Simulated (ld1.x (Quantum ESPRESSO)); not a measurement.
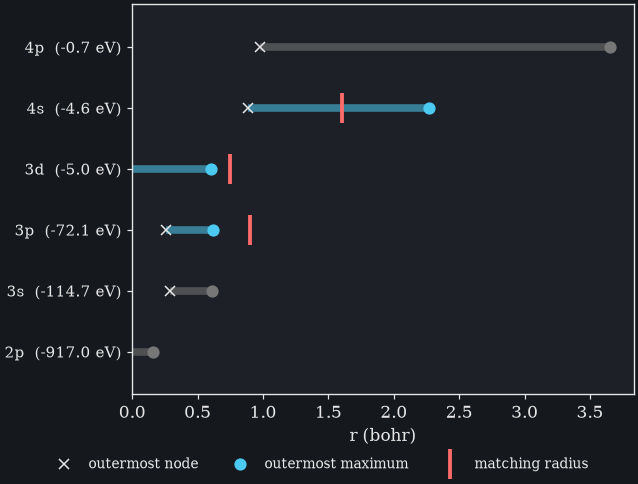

Fig. 1: Outer shells of the all-electron reference atom: each bar runs from the outermost node (or the nucleus) to the outermost maximum of u(r); the tick is the radius chosen for the pseudo-wave. Shells without a tick have no pseudo-wave of their own. Levels, nodes and maxima are from ld1.x, scalar-relativistic.

- Radii against the shells: 3p: 0.90 bohr, outside the maximum; 3d: 0.75 bohr, outside the maximum; 4s: 1.60 bohr, between node and maximum.

**Pseudopotential generation for Cu (part 1 of 2)**

Copper (Cu, Z = 29), core [Ne] 3s2, reference valence 3p6 3d10 4s1 4p0, valence charge 17. Computed at this level: TM potential, PBE, scalar-relativistic, made with ld1.x (Quantum ESPRESSO) 7.5.

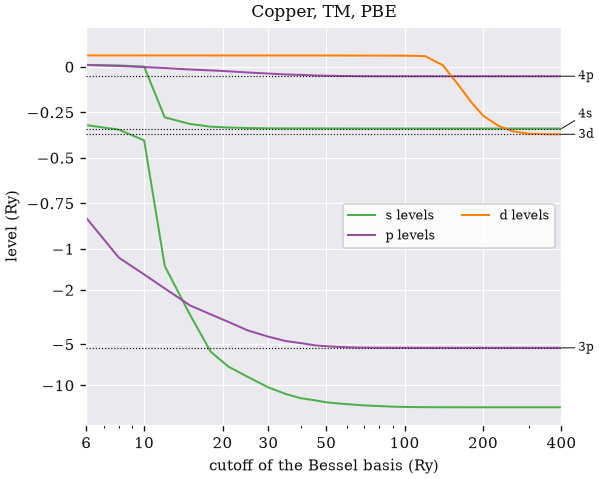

Fig. 2: The pseudo-atom Hamiltonian at the reference potential is diagonalised in spherical Bessel functions (20 bohr box) up to the cutoff. Curves: the lowest levels of each channel that holds a bound state. Dotted lines: the all-electron valence levels.

- Ghost states: ghost state below the valence levels: s at -196.7 eV. A ghost is a state of the pseudo-atom that lies below a valence level of its channel, or is bound in a channel without one, and matches no all-electron valence level; bound levels above the valence ones can be real empty states. In Ry: s -14.45.
- All-electron valence levels: 4s: -0.34 Ry; 3p: -5.3 Ry; 4p: -0.05 Ry; 3d: -0.37 Ry.
- Onset of the ghost: the lowest s curve lies clearly below the lowest valence level of its channel from about 12 Ry on and ends at -14.45 Ry.

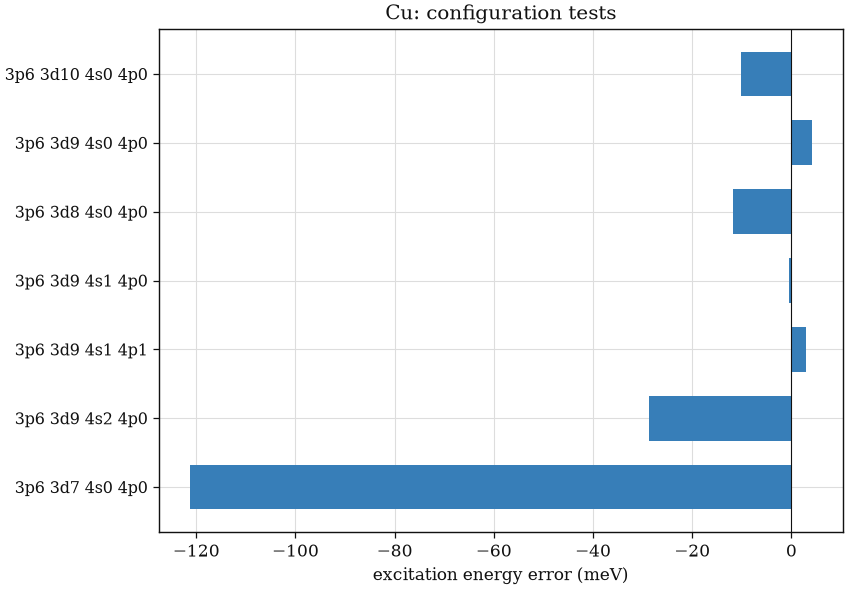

Fig. 3: Errors, all-electron minus pseudo, of the energies of valence configurations relative to the unpolarised reference 3p6 3d10 4s1 4p0.

- Worst configuration: 3p6 3d7 4s0 4p0 (charge +4): the error is -121 meV on an all-electron energy of +128.21 eV relative to the reference, or 0.095 %.
- Configurations within 10 meV and within 50 meV: 3 and 6 of 7. The potential isn't sound: its ghost test gives ghost state below the valence levels: s at -196.7 eV.

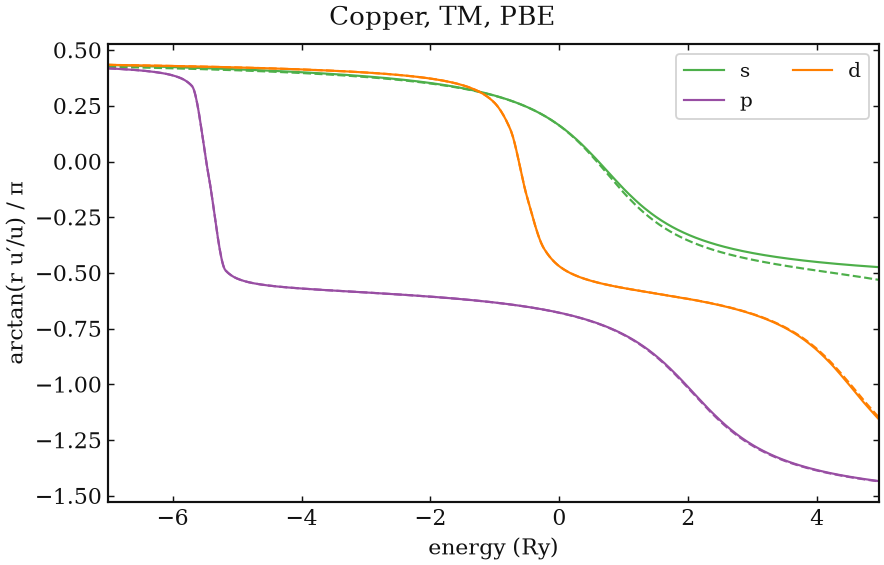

Fig. 4: Unwrapped phase arctan(r u′/u) in units of π against energy, all-electron (solid) and pseudo (dashed); the pseudo phase is matched to the all-electron one at the reference energy. Here u = r R(r).

- Poles, where the radial function vanishes at the test radius: s: all-electron at no energy in the range, pseudo at 4.2 Ry; p: all-electron at -5.1 Ry, pseudo at -5.1 Ry; d: all-electron at 0.2 Ry, pseudo at 0.2 Ry.
- Range over which the phases agree within 0.05 rad: s: up to about 0.9 Ry; p: over the whole range drawn; d: over the whole range drawn.

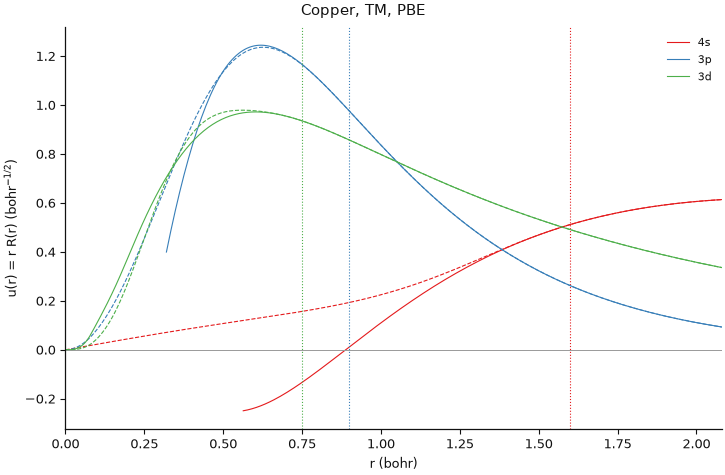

Fig. 5: Partial waves u(r) = r R(r), all-electron (solid) and pseudo (dashed). Dotted lines mark the matching radii. The innermost oscillations of some all-electron curves aren't drawn. Pseudo-waves: 4s has no node; 3p has no node; 3d has no node.

These pictures come from the run below.

Input:
```
 &input
   title='Cu', zed=29., rel=1, dft='PBE', iswitch=3,
   config='[Ar] 3d10 4s1 4p0',
   nld=3, rlderiv=1.75, eminld=-7.0, emaxld=5.0, deld=0.02
 /
 &inputp
   pseudotype=2, tm=.true., lloc=-1, rcloc=0.85,
   nlcc=.true., new_core_ps=.true., rcore=0.55,
   file_pseudopw='Cu.UPF', file_wfcaegen='ae.wfc', file_wfcncgen='nc.wfc', file_beta='beta', file_chi='chi'
 /
3
4S  1  0   1.00   0.00  1.60  1.60  0.0
3P  2  1   6.00   0.00  0.90  0.90  0.0
3D  3  2  10.00   0.00  0.75  0.75  0.0
 &test
   configts(1)='3p6 3d10 4s1 4p0'
 /
```

Input of the test run:
```
 &input
   title='Cu', zed=29., rel=1, dft='PBE', iswitch=2,
   config='[Ar] 3d10 4s1 4p0'
 /
 &test
   file_pseudo='Cu.UPF', nconf=8,
   configts(1)='3p6 3d10 4s1 4p0',
   configts(2)='3p6 3d10 4s0 4p0',
   configts(3)='3p6 3d9 4s0 4p0',
   configts(4)='3p6 3d8 4s0 4p0',
   configts(5)='3p6 3d9 4s1 4p0',
   configts(6)='3p6 3d9 4s1 4p1',
   configts(7)='3p6 3d9 4s2 4p0',
   configts(8)='3p6 3d7 4s0 4p0'
 /
```

Command:
```bash
ld1.x < Cu.in > Cu.out
```

Output:
```
     Program LD1 v.7.5
     --------------------------- All-electron run ----------------------------

     Cu
     scalar relativistic calculation

     atomic number is 29.00
     dft =PBE   lsd =0 sic =0 latt =0  beta=0.20 tr2=1.0E-14
     Exchange-correlation= PBE
                           (   1   4   3   4   0   0   0)
     mesh =1199 r(mesh) = 100.25372 a.u. xmin = -7.00 dx = 0.01250
     1 Ry =  13.60569312 eV, c = 137.03599908

     n l     nl                  e(Ry)          e(Ha)          e(eV)
     1 0     1S 1( 2.00)      -650.5489      -325.2745     -8851.1694
     2 0     2S 1( 2.00)       -78.0904       -39.0452     -1062.4738
     2 1     2P 1( 6.00)       -67.3965       -33.6983      -916.9763
     3 0     3S 1( 2.00)        -8.4305        -4.2153      -114.7030
     3 1     3P 1( 6.00)        -5.3024        -2.6512       -72.1430
     3 2     3D 1(10.00)        -0.3703        -0.1851        -5.0378
     4 0     4S 1( 1.00)        -0.3388        -0.1694        -4.6093
     4 1     4P 1( 0.00)        -0.0512        -0.0256        -0.6967

     final scf error:  5.3E-15 reached in  32 iterations

     Etot =   -3309.701531 Ry,   -1654.850765 Ha,  -45030.783357 eV

     Ekin =    3358.932341 Ry,    1679.466170 Ha,   45700.602648 eV
     Encl =   -7969.314771 Ry,   -3984.657386 Ha, -108428.051175 eV
     Eh   =    1435.751702 Ry,     717.875851 Ha,   19534.397054 eV
     Exc  =    -135.070802 Ry,     -67.535401 Ha,   -1837.731883 eV

     normalization and overlap integrals

     s(1S/1S) =  1.000000  <r> =   0.0521  <r2> =    0.0037  r(max) =   0.0341
     s(2S/2S) =  1.000000  <r> =   0.2352  <r2> =    0.0653  r(max) =   0.1960
     s(2P/2P) =  1.000000  <r> =   0.2064  <r2> =    0.0523  r(max) =   0.1585
     s(3S/3S) =  1.000000  <r> =   0.7119  <r2> =    0.5863  r(max) =   0.6112
     s(3P/3P) =  1.000000  <r> =   0.7494  <r2> =    0.6650  r(max) =   0.6189
     s(3D/3D) =  1.000000  <r> =   1.0474  <r2> =    1.5756  r(max) =   0.6036
     s(4S/4S) =  1.000000  <r> =   2.9362  <r2> =   10.2155  r(max) =   2.2710
     s(4P/4P) =  1.000000  <r> =   5.1791  <r2> =   33.4210  r(max) =   3.6517

     ------------------------ End of All-electron run ------------------------

     --------------------- Generating NC pseudopotential ---------------------

      Generating local potential from pseudized AE potential:
      Matching radius rcloc =   0.8500

      Local pseudo, rcloc= 0.846 Estimated cut-off energy=    34.88 Ry

      Computing core charge for nlcc:

       r > 0.55 : true rho core
      Core charge pseudized with two Bessel functions
      Integrated core pseudo-charge :   3.16

      Wfc   4S  rcut= 1.580  Using Troullier-Martins method

      Wfc   3P  rcut= 0.889  Using Troullier-Martins method

      Wfc   3D  rcut= 0.747  Using Troullier-Martins method

     ------------------- End of pseudopotential generation -------------------

     --------------------------- All-electron run ----------------------------

     Cu
     scalar relativistic calculation

     atomic number is 29.00
     dft =PBE   lsd =0 sic =0 latt =0  beta=0.20 tr2=1.0E-14
     Exchange-correlation= PBE
                           (   1   4   3   4   0   0   0)
     mesh =1199 r(mesh) = 100.25372 a.u. xmin = -7.00 dx = 0.01250
     1 Ry =  13.60569312 eV, c = 137.03599908

     n l     nl                  e(Ry)          e(Ha)          e(eV)
     1 0     1S 1( 2.00)      -650.5489      -325.2745     -8851.1694
     2 0     2S 1( 2.00)       -78.0904       -39.0452     -1062.4738
     2 1     2P 1( 6.00)       -67.3965       -33.6983      -916.9763
     3 0     3S 1( 2.00)        -8.4305        -4.2153      -114.7030
     3 1     3P 1( 6.00)        -5.3024        -2.6512       -72.1430
     3 2     3D 1(10.00)        -0.3703        -0.1851        -5.0378
     4 0     4S 1( 1.00)        -0.3388        -0.1694        -4.6093
     4 1     4P 1( 0.00)        -0.0512        -0.0256        -0.6967

     final scf error:  5.3E-15 reached in  32 iterations

     Etot =   -3309.701531 Ry,   -1654.850765 Ha,  -45030.783357 eV

     Ekin =    3358.932341 Ry,    1679.466170 Ha,   45700.602648 eV
     Encl =   -7969.314771 Ry,   -3984.657386 Ha, -108428.051175 eV
     Eh   =    1435.751702 Ry,     717.875851 Ha,   19534.397054 eV
     Exc  =    -135.070802 Ry,     -67.535401 Ha,   -1837.731883 eV

     normalization and overlap integrals

     s(1S/1S) =  1.000000  <r> =   0.0521  <r2> =    0.0037  r(max) =   0.0341
     s(2S/2S) =  1.000000  <r> =   0.2352  <r2> =    0.0653  r(max) =   0.1960
     s(2P/2P) =  1.000000  <r> =   0.2064  <r2> =    0.0523  r(max) =   0.1585
     s(3S/3S) =  1.000000  <r> =   0.7119  <r2> =    0.5863  r(max) =   0.6112
     s(3P/3P) =  1.000000  <r> =   0.7494  <r2> =    0.6650  r(max) =   0.6189
     s(3D/3D) =  1.000000  <r> =   1.0474  <r2> =    1.5756  r(max) =   0.6036
     s(4S/4S) =  1.000000  <r> =   2.9362  <r2> =   10.2155  r(max) =   2.2710
     s(4P/4P) =  1.000000  <r> =   5.1791  <r2> =   33.4210  r(max) =   3.6517

     ------------------------ End of All-electron run ------------------------

     Computing logarithmic derivative in   1.75764
     Computing logarithmic derivative in   1.75764
     Computing the partial wave expansion
     R is outside the sphere for l=    0 j= 0.00
     R is outside the sphere for l=    1 j= 0.00
     R is outside the sphere for l=    2 j= 0.00

     ---------------------- Testing the pseudopotential ----------------------

     Cu
     scalar relativistic calculation

     atomic number is 29.00   valence charge is 17.00
     dft =PBE   lsd =0 sic =0 latt =0  beta=0.20 tr2=1.0E-14
     mesh =1199 r(mesh) = 100.25372 xmin = -7.00 dx = 0.01250

     n l     nl             e AE (Ry)        e PS (Ry)    De AE-PS (Ry)
     2 1     3P   1( 6.00)       -5.30241       -5.30252        0.00011
     3 2     3D   1(10.00)       -0.37027       -0.37018       -0.00009
     1 0     4S   1( 1.00)       -0.33878       -0.33878       -0.00000
     3 1     4P   1( 0.00)       -0.05121       -0.05141        0.00020

     eps = 4.8E-15  iter = 10

     Etot =   -3309.701531 Ry,   -1654.850765 Ha,  -45030.783357 eV
     Etotps =  -307.265825 Ry,    -153.632912 Ha,   -4180.564520 eV

     Ekin =     236.140481 Ry,     118.070241 Ha,    3212.854920 eV
     Encl =    -741.121097 Ry,    -370.560548 Ha,  -10083.466213 eV
     Ehrt =     273.174392 Ry,     136.587196 Ha,    3716.726949 eV
     Ecxc =     -42.172364 Ry,     -21.086182 Ha,    -573.784245 eV
     (Ecc =      -5.743534 Ry,      -2.871767 Ha,     -78.144761 eV)
     Epseu=     -33.287237 Ry,     -16.643618 Ha,    -452.895931 eV

     ---------------------- End of pseudopotential test ----------------------
```

Output of the test run (extracts):
```
     ---------------------- Testing the pseudopotential ----------------------

     Cu
     scalar relativistic calculation

     atomic number is 29.00   valence charge is 17.00
     dft =PBE   lsd =0 sic =0 latt =0  beta=0.20 tr2=1.0E-14
     mesh =1199 r(mesh) = 100.25372 xmin = -7.00 dx = 0.01250

     n l     nl             e AE (Ry)        e PS (Ry)    De AE-PS (Ry)
     2 1     3P   1( 6.00)       -5.30241       -5.30252        0.00011
     3 2     3D   1(10.00)       -0.37027       -0.37018       -0.00009
     1 0     4S   1( 1.00)       -0.33878       -0.33878       -0.00000
     3 1     4P   1( 0.00)       -0.05121       -0.05141        0.00020

     eps = 3.9E-16  iter = 10

     Etot =   -3309.701531 Ry,   -1654.850765 Ha,  -45030.783357 eV
     Etotps =  -307.265824 Ry,    -153.632912 Ha,   -4180.564506 eV

     Ekin =     236.140483 Ry,     118.070241 Ha,    3212.854940 eV
     Encl =    -741.121097 Ry,    -370.560548 Ha,  -10083.466212 eV
     Ehrt =     273.174392 Ry,     136.587196 Ha,    3716.726944 eV
     Ecxc =     -42.172364 Ry,     -21.086182 Ha,    -573.784245 eV
     (Ecc =      -5.743534 Ry,      -2.871767 Ha,     -78.144761 eV)
     Epseu=     -33.287237 Ry,     -16.643619 Ha,    -452.895933 eV

     ---------------------- End of pseudopotential test ----------------------

     ---------------------- Testing the pseudopotential ----------------------

     Cu
     scalar relativistic calculation

     atomic number is 29.00   valence charge is 17.00
     dft =PBE   lsd =0 sic =0 latt =0  beta=0.20 tr2=1.0E-14
     mesh =1199 r(mesh) = 100.25372 xmin = -7.00 dx = 0.01250

     n l     nl             e AE (Ry)        e PS (Ry)    De AE-PS (Ry)
     2 1     3P   1( 6.00)       -5.93825       -5.93621       -0.00204
     3 2     3D   1(10.00)       -1.00387       -1.00281       -0.00106
     1 0     4S   1( 0.00)       -0.87409       -0.87585        0.00176
     3 1     4P   1( 0.00)       -0.48142       -0.48239        0.00098

     eps = 1.3E-15  iter = 10

     Etot =   -3309.102669 Ry,   -1654.551334 Ha,  -45022.635421 eV
     Etotps =  -306.666217 Ry,    -153.333109 Ha,   -4172.406443 eV
     dEtot_ae =       0.598862 Ry
     dEtot_ps =       0.599607 Ry,   Delta E=      -0.000744 Ry

     Ekin =     237.594718 Ry,     118.797359 Ha,    3232.640816 eV
     Encl =    -730.865481 Ry,    -365.432740 Ha,   -9943.931446 eV
     Ehrt =     262.693849 Ry,     131.346925 Ha,    3574.131899 eV
     Ecxc =     -41.892652 Ry,     -20.946326 Ha,    -569.978566 eV
     (Ecc =      -5.743534 Ry,      -2.871767 Ha,     -78.144761 eV)
     Epseu=     -34.196652 Ry,     -17.098326 Ha,    -465.269147 eV

     ---------------------- End of pseudopotential test ----------------------

     ---------------------- Testing the pseudopotential ----------------------

     Cu
     scalar relativistic calculation

     atomic number is 29.00   valence charge is 17.00
     dft =PBE   lsd =0 sic =0 latt =0  beta=0.20 tr2=1.0E-14
     mesh =1199 r(mesh) = 100.25372 xmin = -7.00 dx = 0.01250

     n l     nl             e AE (Ry)        e PS (Ry)    De AE-PS (Ry)
     2 1     3P   1( 6.00)       -7.17487       -7.17433       -0.00054
     3 2     3D   1( 9.00)       -2.17762       -2.17688       -0.00075
     1 0     4S   1( 0.00)       -1.64243       -1.64417        0.00174
     3 1     4P   1( 0.00)       -1.12816       -1.12975        0.00159

     eps = 6.6E-15  iter =  7

     Etot =   -3307.534761 Ry,   -1653.767381 Ha,  -45001.302955 eV
     Etotps =  -305.099355 Ry,    -152.549678 Ha,   -4151.088201 eV
     dEtot_ae =       2.166770 Ry
     dEtot_ps =       2.166468 Ry,   Delta E=       0.000301 Ry

     Ekin =     234.542916 Ry,     117.271458 Ha,    3191.118934 eV
     Encl =    -708.960992 Ry,    -354.480496 Ha,   -9645.905688 eV
     Ehrt =     243.831319 Ry,     121.915660 Ha,    3317.494101 eV
     Ecxc =     -40.849184 Ry,     -20.424592 Ha,    -555.781463 eV
     (Ecc =      -5.743534 Ry,      -2.871767 Ha,     -78.144761 eV)
     Epseu=     -33.663414 Ry,     -16.831707 Ha,    -458.014085 eV

     ---------------------- End of pseudopotential test ----------------------

     ---------------------- Testing the pseudopotential ----------------------

     Cu
     scalar relativistic calculation

     atomic number is 29.00   valence charge is 17.00
     dft =PBE   lsd =0 sic =0 latt =0  beta=0.20 tr2=1.0E-14
     mesh =1199 r(mesh) = 100.25372 xmin = -7.00 dx = 0.01250

     n l     nl             e AE (Ry)        e PS (Ry)    De AE-PS (Ry)
     2 1     3P   1( 6.00)       -8.65850       -8.66420        0.00571  !
     3 2     3D   1( 8.00)       -3.59499       -3.59844        0.00346
     1 0     4S   1( 0.00)       -2.53770       -2.54379        0.00609  !
     3 1     4P   1( 0.00)       -1.91536       -1.91861        0.00324

     eps = 2.0E-15  iter =  9

     Etot =   -3304.666857 Ry,   -1652.333428 Ha,  -44962.283127 eV
     Etotps =  -302.230288 Ry,    -151.115144 Ha,   -4112.052554 eV
     dEtot_ae =       5.034674 Ry
     dEtot_ps =       5.035536 Ry,   Delta E=      -0.000862 Ry

     Ekin =     228.929121 Ry,     114.464561 Ha,    3114.739373 eV
     Encl =    -681.766427 Ry,    -340.883213 Ha,   -9275.904786 eV
     Ehrt =     222.439567 Ry,     111.219783 Ha,    3026.444486 eV
     Ecxc =     -39.464436 Ry,     -19.732218 Ha,    -536.941005 eV
     (Ecc =      -5.743534 Ry,      -2.871767 Ha,     -78.144761 eV)
     Epseu=     -32.368114 Ry,     -16.184057 Ha,    -440.390622 eV

     ---------------------- End of pseudopotential test ----------------------
```

(Continued in part 2.) Outcome of the run: generated, with a ghost state.

Timing: the calculation behind this took 1.6 s of wall time on one thread (processor not recorded).
